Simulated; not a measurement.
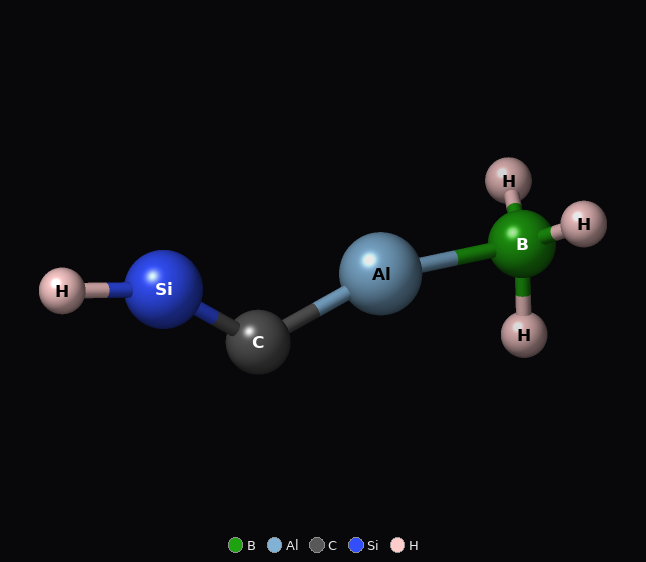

(Drawn from a calculation with the program.)

Ball-and-stick drawing of a structure. Every bond is drawn as one stick, whatever its order.

> Count the atoms of each element.

CH₄AlBSi, 8 atoms: 1 carbon, 4 hydrogen, 1 aluminium, 1 boron and 1 silicon.

> How many bonds of each kind are drawn?

3 B–H, 1 Al–B, 1 C–Al, 1 Si–H, 1 C–Si. Sticks follow a distance rule.

The PBE0-D4/def2-TZVP run behind this (8 atoms in its input) took 62 s on 2 threads of Arm Neoverse V2. The host was shared with other jobs. The program was a development build.
